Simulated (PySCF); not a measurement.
# PdBr6 (-2): ligand-field states

Wanted: ligand-field states for PdBr6 (-2).

Programs: PySCF 2.14.0, with routines of our own; each step states its level. All values are computed. Atoms count from 0.

### 1 The system as given

7 atoms, charge -2, states of the metal's open shell are computed; geometry from: model start, shaken.

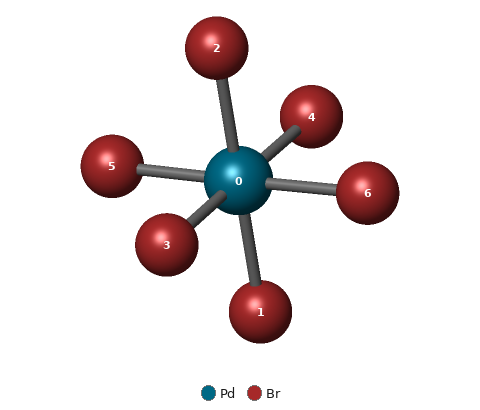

The starting geometry (palladium blue, bromine red); sticks join atoms by distance alone.

### 2 Relaxing the molecule at PBE0-D3(BJ)/def2-SVP

What the job is given:

```
{"job": {"xc": "PBE0", "basis": "def2-SVP", "d3": "d3bj", "grid": 1, "maxiter": 45, "solvent": "water", "kind": "geom"}, "charge": -2, "metal": "Pd", "open_shell": "d6"}
Pd     0.000020     0.004480    -0.004110
Br    -0.013360    -0.006820     2.460130
Br     0.000900     0.020100    -2.482380
Br     2.465690     0.007350     0.005350
Br    -2.473420    -0.013960    -0.000440
Br     0.010430     2.454840    -0.006860
Br    -0.028520    -2.494340    -0.027630
```

Started as:

```bash
$ OMP_NUM_THREADS=1 python lf_run.py task.json out
```

One launch serves the whole session: the jobs run in the order shown.

What it wrote:

```text
step   0  E = -15569.68128767  max force = 0.007484
step   1  E = -15569.68178120  max force = 0.002589
step   2  E = -15569.68181803  max force = 0.001030
step   3  E = -15569.68193889  max force = 0.000333
step   4  E = -15569.68197427  max force = 0.000378
step   5  E = -15569.68201751  max force = 0.000529
step   6  E = -15569.68208514  max force = 0.000639
step   7  E = -15569.68070684  max force = 0.004422
step   8  E = -15569.68199120  max force = 0.002358
step   9  E = -15569.68231505  max force = 0.001462
step  10  E = -15569.68242476  max force = 0.000577
step  11  E = -15569.68230811  max force = 0.001535
step  12  E = -15569.68211727  max force = 0.002000
step  13  E = -15569.68220533  max force = 0.001726
step  14  E = -15569.68230650  max force = 0.001297
step  15  E = -15569.68237095  max force = 0.000599
step  16  E = -15569.68237201  max force = 0.000551
optimisation converged
```

It took 27 min on 1 thread of Intel Xeon Platinum 8259CL at 2.50GHz, shared host; peak memory 1.7 GiB.

Along the way: (the energy doesn't fall at every step)

| step | energy from step 0 (eV) | largest force component (eV/Å) |
| --- | --- | --- |
| 0 | 0.0000 | 0.3848 |
| 1 | -0.0134 | 0.1331 |
| 2 | -0.0144 | 0.0530 |
| 3 | -0.0177 | 0.0171 |
| 4 | -0.0187 | 0.0194 |
| 5 | -0.0199 | 0.0272 |
| 6 | -0.0217 | 0.0329 |
| 7 | 0.0158 | 0.2274 |
| 8 | -0.0191 | 0.1213 |
| 9 | -0.0280 | 0.0752 |
| 10 | -0.0309 | 0.0297 |
| 11 | -0.0278 | 0.0789 |
| 12 | -0.0226 | 0.1028 |
| 13 | -0.0250 | 0.0888 |
| 14 | -0.0277 | 0.0667 |
| 15 | -0.0295 | 0.0308 |
| 16 | -0.0295 | 0.0283 |

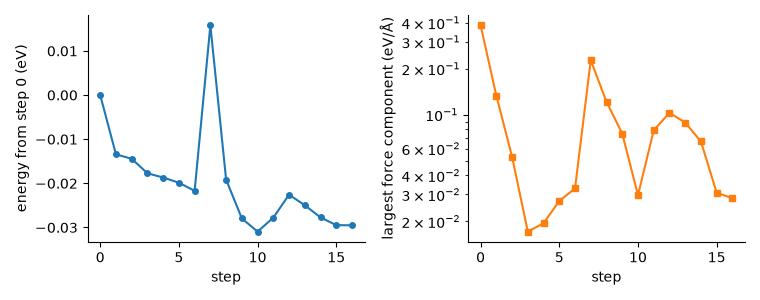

Energy and largest force along the relaxation.

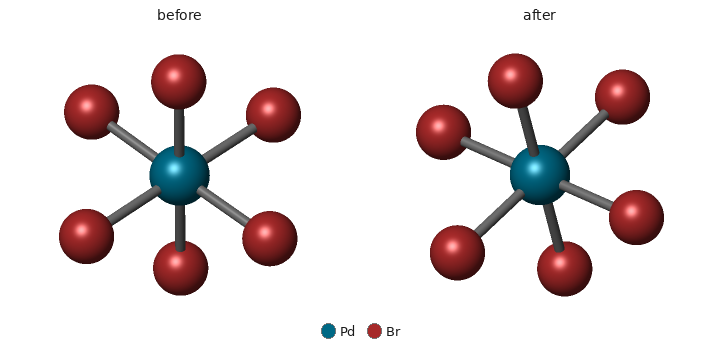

Before and after, at one scale.

Close pairs (by a distance rule), those that changed most:

| bond | before (Å) | after (Å) | change (Å) |
| --- | --- | --- | --- |
| Pd0–Br5 | 2.450 | 2.489 | +0.038 |
| Pd0–Br1 | 2.464 | 2.487 | +0.023 |
| Pd0–Br3 | 2.466 | 2.488 | +0.022 |
| Pd0–Br4 | 2.474 | 2.487 | +0.014 |
| Pd0–Br6 | 2.499 | 2.489 | -0.011 |
| Pd0–Br2 | 2.478 | 2.488 | +0.009 |

The end geometry stands in the next job.

| at the end point | value |
| --- | --- |
| point group (found at 0.08 Å tolerance) | Oh |
| rotational constants (GHz, main isotopes) | 0.259, 0.259, 0.258 |

### 3 Ligand-field states: state-averaged CASSCF in water

What the job is given:

```
{"job": {"kind": "lf", "basis": {"metal": "x2c-TZVPall", "ligand": "x2c-SVPall"}, "nevpt": true, "solvent": "water"}, "charge": -2, "metal": "Pd", "open_shell": "d6"}
Pd     0.000000     0.000000     0.000000
Br    -0.000000    -0.000000     2.487846
Br     0.000000     0.000000    -2.487846
Br     2.487846    -0.000000     0.000000
Br    -2.487846     0.000000    -0.000000
Br     0.000000     2.487846     0.000000
Br    -0.000000    -2.487846    -0.000000
```

With the program's defaults for keys left out, this is: state-averaged CASSCF of the metal d shell, SC-NEVPT2 on the averaged canonical orbitals, state-interaction spin-orbit coupling.

What it wrote:

```text
basis functions 255, electrons 258, active (6e, 5o)
stage 1: DIIS on the effective Fock matrix, level shift 0.30
cycle   1  E = -20664.1273042676  dE = -2.066e+04  max|g| = 1.348e+00
cycle   2  E = -20666.0373527081  dE = -1.910e+00  max|g| = 7.946e-01
cycle   3  E = -20666.1557319397  dE = -1.184e-01  max|g| = 2.076e-01
cycle   4  E = -20666.2264236222  dE = -7.069e-02  max|g| = 6.387e-02
cycle   5  E = -20666.2040843919  dE =  2.234e-02  max|g| = 7.894e-02
cycle   6  E = -20666.2144312589  dE = -1.035e-02  max|g| = 3.717e-02
cycle   7  E = -20666.2018256614  dE =  1.261e-02  max|g| = 6.726e-02
cycle   8  E = -20666.2284241718  dE = -2.660e-02  max|g| = 3.993e-02
cycle   9  E = -20666.1834405898  dE =  4.498e-02  max|g| = 1.203e-01
cycle  10  E = -20666.2305144998  dE = -4.707e-02  max|g| = 4.242e-02
cycle  11  E = -20666.1453397683  dE =  8.517e-02  max|g| = 2.082e-01
cycle  12  E = -20666.2411037961  dE = -9.576e-02  max|g| = 5.442e-02
cycle  13  E = -20666.0862643298  dE =  1.548e-01  max|g| = 3.049e-01
cycle  14  E = -20666.2431016982  dE = -1.568e-01  max|g| = 5.346e-02
cycle  15  E = -20666.1143769748  dE =  1.287e-01  max|g| = 2.680e-01
stage 2: quasi-Newton rotations from the point of smallest gradient
cycle  17  E = -20666.2250003309  dE = -1.057e-02  max|g| = 1.250e-01
cycle  18  E = -20666.3231635076  dE = -9.816e-02  max|g| = 1.249e-01
cycle  19  E = -20666.4942211648  dE = -1.711e-01  max|g| = 1.853e-01
cycle  21  E = -20666.6847457958  dE = -1.905e-01  max|g| = 2.083e-01
cycle  22  E = -20666.7841191061  dE = -9.937e-02  max|g| = 2.159e-01
cycle  25  E = -20666.8327998066  dE = -4.868e-02  max|g| = 1.079e-01
cycle  26  E = -20666.8933907556  dE = -6.059e-02  max|g| = 2.981e-02
cycle  27  E = -20666.8961965401  dE = -2.806e-03  max|g| = 7.713e-03
cycle  28  E = -20666.8962408527  dE = -4.431e-05  max|g| = 1.507e-03
cycle  29  E = -20666.8962455113  dE = -4.659e-06  max|g| = 8.455e-04
cycle  30  E = -20666.8962463919  dE = -8.806e-07  max|g| = 3.173e-04
cycle  31  E = -20666.8962466617  dE = -2.698e-07  max|g| = 8.998e-05
cycle  32  E = -20666.8962466712  dE = -9.499e-09  max|g| = 4.327e-05
cycle  33  E = -20666.8962466722  dE = -9.604e-10  max|g| = 6.480e-06
converged average energy = -20666.8962466722

 mult deg   label        CASSCF/cm-1   NEVPT2/cm-1
   1   1   1A1g                0.0           0.0
   3   3   3T1g            15916.2       24022.9
   3   3   3T2g            20301.4       26222.2
   1   3   1T1g            18823.3       26623.9
   1   3   1T2g            24851.0       30402.9
   5   3   5T2g            29910.8       43981.6
   3   3   3T1g            38106.3       49477.7
   3   3   3T2g            37323.4       49478.6
   3   3   3T2g            41259.3       50942.5
   3   3   3T1g            39522.5       51462.2
   3   2   3Eg             40766.2       52212.8
   1   3   1T2g            40802.7       52223.4
   1   2   1Eg             42754.5       53334.3
   1   1   1A1g            43371.7       54199.2
   1   3   1T2g            44690.1       54540.6
   1   1   1A2g            48099.5       54966.2
   3   3   3T1g            51007.6       55003.8
   1   3   1T1g            46532.5       55738.3
   3   1   3A2g            48643.5       58082.5
   1   2   1Eg             52737.7       58396.3
   1   3   1T2g            56036.0       59699.4
   1   2   1Eg             63090.3       65882.9
   5   2   5Eg             55169.0       68348.5
   1   1   1A1g            65757.4       69295.8
   3   2   3Eg             62354.0       72410.7
   3   3   3T2g            64967.8       74557.6
   3   1   3A1g            65272.0       74944.9
   3   3   3T1g            64722.9       74953.5
   3   2   3Eg             66064.1       75094.1
   1   1   1A1g            73184.0       75131.7
   3   1   3A2g            67111.8       75577.6
   1   2   1Eg             71626.3       75923.3
   1   3   1T2g            68435.2       76441.3
   1   1   1A2g            68260.8       77067.5
   1   3   1T1g            69104.5       77273.8
   3   3   3T1g            75705.2       78592.5
   3   3   3T2g            75443.7       78712.6
   1   3   1T1g            78900.6       80022.4
   1   3   1T2g            79258.2       81036.4
   1   1   1A1g           110944.1       92633.1
   3   3   3T1g            93715.5       92775.1
   1   3   1T2g           100363.1       94328.0
   1   2   1Eg            100920.3       94823.2

spin-orbit levels / cm-1
      0.00  x1  1A1g 1.00
  23230.09  x2  3T1g 0.86 3T2g 0.14
  23410.48  x3  3T1g 0.94 3T2g 0.04
  23936.57  x3  3T1g 0.74 3T2g 0.17 1T1g 0.09
  24779.76  x1  3T1g 1.00
  25726.69  x3  3T2g 0.54 3T1g 0.26 1T1g 0.20
  26288.71  x2  3T2g 0.86 3T1g 0.14
  26710.00  x3  3T2g 0.95 3T1g 0.05
  26975.81  x1  3T2g 1.00
  27235.32  x3  1T1g 0.71 3T2g 0.29
  30548.45  x3  1T2g 0.98
  42746.42  x3  5T2g 0.98
  43576.17  x2  5T2g 0.99
  43578.66  x3  5T2g 0.99
  44555.65  x1  5T2g 0.97
  44565.05  x3  5T2g 0.98
  44572.55  x3  5T2g 0.98
  48419.78  x2  3T1g 0.63 3T2g 0.17 3T2g 0.16
  48729.43  x3  3T2g 0.78 3T1g 0.16
  48846.82  x1  3T2g 0.99
  49173.27  x3  3T1g 0.56 3T2g 0.36 3T2g 0.05
  49327.63  x3  3T1g 0.77 3T2g 0.12 3T2g 0.05
  49369.13  x1  3T1g 0.89 1A1g 0.05 3T1g 0.03
  49664.89  x2  3T2g 0.59 3T1g 0.22 3T2g 0.16
  49841.70  x3  3T2g 0.52 3T1g 0.32 3T1g 0.06
  50621.44  x3  3T2g 0.83 3T1g 0.10 3T1g 0.04
```

Run time: 2.4 min. Hardware: 1 thread of Intel Xeon Platinum 8259CL at 2.50GHz, shared host; peak memory 1.2 GiB.

Warnings kept with the result: an active orbital is not mainly the metal shell.

An active orbital is only 44 % metal, under the run's own bar for a metal shell, so levels, ζ, ground spin and magnetism of this run may not be those of the metal's shell and are not read here.

### 4 Ligand-field states: state-averaged CASSCF (basis x2c-TZVPall) in water

What the job is given:

```
{"job": {"kind": "lf", "basis": "x2c-TZVPall", "nevpt": true, "solvent": "water"}, "charge": -2, "metal": "Pd", "open_shell": "d6"}
Pd     0.000000     0.000000     0.000000
Br    -0.000000    -0.000000     2.487846
Br     0.000000     0.000000    -2.487846
Br     2.487846    -0.000000     0.000000
Br    -2.487846     0.000000    -0.000000
Br     0.000000     2.487846     0.000000
Br    -0.000000    -2.487846    -0.000000
```

Method: state-averaged CASSCF of the metal d shell, SC-NEVPT2 on the averaged canonical orbitals, state-interaction spin-orbit coupling.

What it wrote:

```text
basis functions 351, electrons 258, active (6e, 5o)
stage 1: DIIS on the effective Fock matrix, level shift 0.30
cycle   1  E = -20666.5066962513  dE = -2.067e+04  max|g| = 1.420e+00
cycle   2  E = -20668.7322766084  dE = -2.226e+00  max|g| = 7.503e-01
cycle   3  E = -20668.8447243422  dE = -1.124e-01  max|g| = 2.137e-01
cycle   4  E = -20669.0741321885  dE = -2.294e-01  max|g| = 1.932e-01
cycle   5  E = -20668.9264366461  dE =  1.477e-01  max|g| = 1.432e-01
cycle   6  E = -20669.0907112058  dE = -1.643e-01  max|g| = 1.333e-01
cycle   7  E = -20668.9547580376  dE =  1.360e-01  max|g| = 3.702e-01
cycle   8  E = -20668.8613617681  dE =  9.340e-02  max|g| = 4.410e-01
cycle   9  E = -20668.5164279610  dE =  3.449e-01  max|g| = 5.386e-01
cycle  10  E = -20668.8324595618  dE = -3.160e-01  max|g| = 4.458e-01
cycle  11  E = -20668.4862925855  dE =  3.462e-01  max|g| = 5.584e-01
cycle  12  E = -20668.9257587138  dE = -4.395e-01  max|g| = 4.310e-01
cycle  13  E = -20668.5659325713  dE =  3.598e-01  max|g| = 5.677e-01
cycle  14  E = -20668.9929683648  dE = -4.270e-01  max|g| = 4.178e-01
cycle  15  E = -20668.4830621094  dE =  5.099e-01  max|g| = 5.539e-01
stage 2: quasi-Newton rotations from the point of smallest gradient
cycle  17  E = -20669.1828903733  dE = -9.218e-02  max|g| = 1.503e-01
cycle  18  E = -20669.2932522718  dE = -1.104e-01  max|g| = 2.466e-01
cycle  20  E = -20669.4949429865  dE = -2.017e-01  max|g| = 1.556e-01
cycle  21  E = -20669.6047049217  dE = -1.098e-01  max|g| = 1.287e-01
cycle  24  E = -20669.6205646682  dE = -1.586e-02  max|g| = 7.038e-02
cycle  25  E = -20669.6398060771  dE = -1.924e-02  max|g| = 1.950e-02
cycle  26  E = -20669.6407035606  dE = -8.975e-04  max|g| = 6.568e-03
cycle  27  E = -20669.6407619715  dE = -5.841e-05  max|g| = 1.591e-03
cycle  28  E = -20669.6407712608  dE = -9.289e-06  max|g| = 1.168e-03
cycle  29  E = -20669.6407738477  dE = -2.587e-06  max|g| = 5.327e-04
cycle  30  E = -20669.6407742112  dE = -3.634e-07  max|g| = 9.864e-05
cycle  31  E = -20669.6407742268  dE = -1.566e-08  max|g| = 3.048e-05
cycle  32  E = -20669.6407742279  dE = -1.128e-09  max|g| = 8.228e-06
converged average energy = -20669.6407742279

 mult deg   label        CASSCF/cm-1   NEVPT2/cm-1
   1   1   1A1g                0.0           0.0
   3   3   3T1g            15522.5       24380.8
   3   3   3T2g            19848.9       26374.7
   1   3   1T1g            18418.7       26895.4
   1   3   1T2g            24421.9       30528.3
   5   3   5T2g            29420.2       44513.7
   3   3   3T1g            37560.9       49638.8
   3   3   3T2g            36836.5       49848.6
   3   3   3T2g            40682.4       51069.4
   3   3   3T1g            39104.4       52031.7
   1   3   1T2g            40316.7       52517.8
   3   2   3Eg             40336.1       52656.2
   1   2   1Eg             42274.0       53649.6
   1   1   1A1g            42915.7       54536.9
   3   3   3T1g            50305.1       54669.1
   1   3   1T2g            44236.7       54826.5
   1   1   1A2g            47562.4       55094.4
   1   3   1T1g            46042.7       55915.8
   1   2   1Eg             52277.6       58537.0
   3   1   3A2g            48351.6       58613.2
   1   3   1T2g            55432.4       59454.5
   1   2   1Eg             62507.7       65404.9
   5   2   5Eg             54746.5       68391.4
   1   1   1A1g            65284.6       68854.4
   3   2   3Eg             61942.5       72253.2
   3   3   3T2g            64716.9       74641.1
   3   1   3A1g            65001.1       74939.7
   3   3   3T1g            64460.9       75012.5
   1   1   1A1g            72882.2       75051.1
   3   2   3Eg             65805.4       75084.2
   3   1   3A2g            66884.2       75569.0
   1   2   1Eg             71345.9       75834.7
   1   3   1T2g            68163.4       76401.5
   1   1   1A2g            67977.9       76941.4
   1   3   1T1g            68870.5       77241.4
   3   3   3T1g            75459.6       78374.1
   3   3   3T2g            75183.8       78478.1
   1   3   1T1g            78637.1       79684.7
   1   3   1T2g            79035.9       80714.3
   1   1   1A1g           111368.2       90615.1
   3   3   3T1g            93925.8       91646.7
   1   3   1T2g           100679.3       93001.6
   1   2   1Eg            101188.8       93493.3

spin-orbit levels / cm-1
      0.00  x1  1A1g 1.00
  23555.84  x2  3T1g 0.84 3T2g 0.16
  23753.97  x3  3T1g 0.93 3T2g 0.05
  24247.81  x3  3T1g 0.70 3T2g 0.20 1T1g 0.10
  25140.76  x1  3T1g 1.00
  25957.41  x3  3T2g 0.53 3T1g 0.30 1T1g 0.17
  26471.48  x2  3T2g 0.84 3T1g 0.16
  26875.14  x3  3T2g 0.94 3T1g 0.05
  27132.20  x1  3T2g 1.00
  27476.73  x3  1T1g 0.73 3T2g 0.26
  30677.38  x3  1T2g 0.98
  43278.13  x3  5T2g 0.98
  44108.73  x2  5T2g 0.99
  44111.13  x3  5T2g 0.99
  45089.18  x1  5T2g 0.97
  45098.18  x3  5T2g 0.98
  45105.36  x3  5T2g 0.98
  48591.98  x2  3T1g 0.64 3T2g 0.19 3T2g 0.12
  49065.01  x3  3T2g 0.66 3T1g 0.29
  49218.78  x1  3T2g 0.99
  49403.51  x3  3T1g 0.68 3T2g 0.23 3T2g 0.07
  49506.75  x1  3T1g 0.89 1A1g 0.05 3T1g 0.04
  49519.62  x3  3T1g 0.64 3T2g 0.24 3T2g 0.06
  50029.81  x2  3T2g 0.63 3T1g 0.18 3T2g 0.17
  50142.24  x3  3T2g 0.66 3T1g 0.20 3Eg 0.05
  50778.34  x3  3T2g 0.85 3T1g 0.10
```

Wall time 5.5 min (1 thread of Intel Xeon Platinum 8259CL at 2.50GHz, shared host); peak memory 1.2 GiB.

Warnings kept with the result: an active orbital is not mainly the metal shell.

An active orbital is only 43 % metal, under the run's own bar for a metal shell, so levels, ζ, ground spin and magnetism of this run may not be those of the metal's shell and are not read here.

### 5 Ligand-field states: state-averaged CASSCF (avg hs) in water

Settings changed since step 4:

```diff
@@ -1,2 +1,2 @@
-{"job": {"kind": "lf", "basis": "x2c-TZVPall", "nevpt": true, "solvent": "water"}, "charge": -2, "metal": "Pd", "open_shell": "d6"}
+{"job": {"kind": "lf", "basis": {"metal": "x2c-TZVPall", "ligand": "x2c-SVPall"}, "nevpt": true, "solvent": "water", "avg": "hs"}, "charge": -2, "metal": "Pd", "open_shell": "d6"}
 Pd     0.000000     0.000000     0.000000
```

Method: state-averaged CASSCF of the metal d shell, SC-NEVPT2 on the averaged canonical orbitals, state-interaction spin-orbit coupling.

What it wrote:

```text
basis functions 255, electrons 258, active (6e, 5o)
stage 1: DIIS on the effective Fock matrix, level shift 0.30
cycle   1  E = -20664.2018180959  dE = -2.066e+04  max|g| = 1.357e+00
cycle   2  E = -20666.1931630882  dE = -1.991e+00  max|g| = 7.855e-01
cycle   3  E = -20666.2484757625  dE = -5.531e-02  max|g| = 2.025e-01
cycle   4  E = -20666.2983453194  dE = -4.987e-02  max|g| = 1.245e-01
cycle   5  E = -20666.1932602248  dE =  1.051e-01  max|g| = 2.271e-01
cycle   6  E = -20666.3252280291  dE = -1.320e-01  max|g| = 1.300e-01
cycle   7  E = -20666.2424134199  dE =  8.281e-02  max|g| = 1.521e-01
cycle   8  E = -20666.3160618984  dE = -7.365e-02  max|g| = 6.814e-02
cycle   9  E = -20666.2331951717  dE =  8.287e-02  max|g| = 2.002e-01
cycle  10  E = -20666.3008214358  dE = -6.763e-02  max|g| = 9.914e-02
cycle  11  E = -20666.2078099332  dE =  9.301e-02  max|g| = 2.311e-01
cycle  12  E = -20666.2728700032  dE = -6.506e-02  max|g| = 1.202e-01
cycle  13  E = -20666.1936965524  dE =  7.917e-02  max|g| = 2.539e-01
cycle  14  E = -20666.2703519334  dE = -7.666e-02  max|g| = 1.244e-01
cycle  15  E = -20666.2002078578  dE =  7.014e-02  max|g| = 2.334e-01
stage 2: quasi-Newton rotations from the point of smallest gradient
cycle  17  E = -20666.3991889493  dE = -8.313e-02  max|g| = 1.999e-01
cycle  18  E = -20666.5929959453  dE = -1.938e-01  max|g| = 2.531e-01
cycle  20  E = -20666.8449963995  dE = -2.520e-01  max|g| = 1.791e-01
cycle  21  E = -20666.9253435884  dE = -8.035e-02  max|g| = 1.708e-01
cycle  23  E = -20666.9264904151  dE = -1.147e-03  max|g| = 1.524e-01
cycle  24  E = -20666.9612704810  dE = -3.478e-02  max|g| = 3.772e-02
cycle  25  E = -20666.9650513244  dE = -3.781e-03  max|g| = 9.657e-03
cycle  26  E = -20666.9658384277  dE = -7.871e-04  max|g| = 4.563e-03
cycle  27  E = -20666.9659584354  dE = -1.200e-04  max|g| = 3.022e-03
cycle  28  E = -20666.9660214171  dE = -6.298e-05  max|g| = 2.006e-03
cycle  29  E = -20666.9660393256  dE = -1.791e-05  max|g| = 9.976e-04
cycle  30  E = -20666.9660424680  dE = -3.142e-06  max|g| = 3.667e-04
cycle  31  E = -20666.9660426411  dE = -1.732e-07  max|g| = 6.597e-05
cycle  32  E = -20666.9660426486  dE = -7.432e-09  max|g| = 1.154e-05
cycle  33  E = -20666.9660426488  dE = -2.256e-10  max|g| = 1.564e-06
converged average energy = -20666.9660426488

 mult deg   label        CASSCF/cm-1   NEVPT2/cm-1
   1   1   1A1g                0.0           0.0
   1   1   1A1g          -107666.1      108572.9
   1   3   1T2g           -14915.6      131427.0
   1   2   1Eg            -15088.0      137913.6
   3   3   3T1g           -24948.4      159805.3
   3   3   3T1g          -120969.4      174236.7
   1   3   1T1g          -118170.8      176201.5
   3   3   3T2g          -118144.8      183041.6
   1   3   1T2g          -114346.0      190957.0
   1   3   1T2g          -108342.5      213046.2
   5   3   5T2g          -120053.9      214424.3
   3   3   3T2g          -112540.7      215032.3
   3   3   3T2g          -108440.1      218917.8
   3   3   3T1g          -111210.2      218942.9
   3   3   3T1g          -107381.6      225283.5
   3   3   3T1g           -99296.9      225646.2
   3   2   3Eg           -106868.6      225741.4
   1   2   1Eg           -103303.6      226563.7
   1   3   1T2g          -101384.2      226904.5
   1   1   1A1g          -102354.2      227413.5
   1   1   1A2g           -99445.2      228598.6
   1   3   1T1g          -100016.1      228978.2
   1   2   1Eg            -92150.0      233633.6
   1   3   1T2g           -90876.4      233917.1
   3   1   3A2g           -93939.5      236068.0
   1   2   1Eg            -82990.1      241531.5
   5   2   5Eg            -91310.3      243806.9
   1   1   1A1g           -77915.5      244455.9
   3   2   3Eg            -84540.3      245705.6
   3   3   3T2g           -76142.4      251328.6
   3   2   3Eg            -75220.5      251461.5
   3   1   3A1g           -75907.6      251570.7
   3   3   3T1g           -76510.4      251675.3
   1   1   1A1g           -67449.1      251876.9
   3   1   3A2g           -73597.4      251887.3
   1   2   1Eg            -69612.4      252609.9
   1   3   1T1g           -72164.9      252635.6
   1   3   1T2g           -73234.1      252635.9
   1   1   1A2g           -73195.5      252794.0
   3   3   3T1g           -63634.2      254270.2
   3   3   3T2g           -64131.2      254409.2
   1   3   1T1g           -61015.2      255019.0
   1   3   1T2g           -59878.2      255153.4

spin-orbit levels / cm-1
      0.00  x1  1A1g 1.00
 108583.95  x1  1A1g 1.00
 131411.61  x3  1T2g 1.00
 137881.75  x2  1Eg 1.00
 159112.21  x3  3T1g 1.00
 159129.12  x2  3T1g 1.00
 160573.06  x3  3T1g 1.00
 161346.42  x1  3T1g 1.00
 173670.65  x2  3T1g 0.99
 173709.58  x3  3T1g 0.99
 174445.63  x3  3T1g 0.87 1T1g 0.11
 175146.92  x1  3T1g 1.00
 176266.83  x3  1T1g 0.86 3T1g 0.12
 182833.51  x2  3T2g 0.99
 182919.06  x3  3T2g 0.97
 183392.25  x3  3T2g 1.00
 183684.27  x1  3T2g 1.00
 190979.24  x3  1T2g 1.00
 212827.26  x3  1T2g 0.75 5T2g 0.16 3T2g 0.08
 213178.73  x3  5T2g 0.79 1T2g 0.20
 213915.96  x2  5T2g 0.89 3T2g 0.11
 213918.68  x3  5T2g 0.90 3T2g 0.10
 214777.42  x1  3T2g 0.99
 214989.39  x3  3T2g 0.87 5T2g 0.07 1T2g 0.04
 215069.66  x2  3T2g 0.83 5T2g 0.10 3T1g 0.04
 215088.49  x1  5T2g 0.99
 215088.72  x3  5T2g 0.95 3T2g 0.03
```

It took 2.5 min on 1 thread of Intel Xeon Platinum 8259CL at 2.50GHz, shared host; peak memory 1.3 GiB.

Warnings kept with the result: an active orbital is not mainly the metal shell.

An active orbital is only 35 % metal, under the run's own bar for a metal shell, so levels, ζ, ground spin and magnetism of this run may not be those of the metal's shell and are not read here.

### 6 Outcome

| quantity | value |
| --- | --- |
| point group | Oh |
| rotational constants (main isotopes) | 0.26, 0.26, 0.26 GHz |

In words: Relaxing lowered the energy by 0.030 eV in 16 steps; the close pair that moved most is Pd0–Br5, from 2.450 to 2.489 Å. No frequency check was run at this level, so the end point may be a saddle. Steps 3, 4, 5 are set aside: its active space failed the test for the metal's shell.
